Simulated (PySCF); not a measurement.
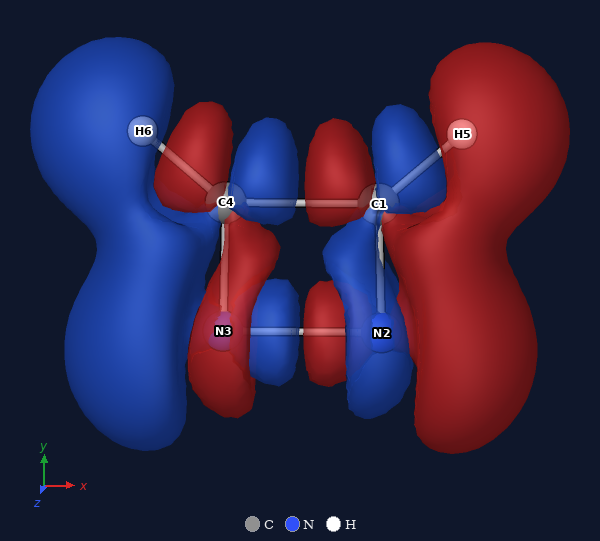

Figure. C₂H₂N₂, SMILES `C1=NN=C1`. Change of the electron density in a uniform field of 0.41 V/Å, surfaces at ±0.002 e/Å³ (blue: gain, red: loss).

Method: BP86/def2-SVPD; geometry: GFN2-xTB; program: PySCF. This is a single-reference result, which may miss multireference character in this system. No frequency check shows the geometry to be a minimum.

The field was applied in both directions; the picture shows the one opposite to the script's first.

Q: Along which Cartesian direction does the field point?

A: Along +x: electrons gather on the −x side, against the field.

Q: What dipole is induced, and what polarisability does it imply?

A: The induced dipole is 0.79 D (along the field); α along this axis, from the fields in both directions, is 39 bohr³ (5.7 Å³).

Run time: the PySCF run behind this (6 atoms in its input) took 22 s of wall time on one thread of Intel Xeon Platinum 8259CL (Skylake/Cascade Lake). The host was shared, so the time is rough.
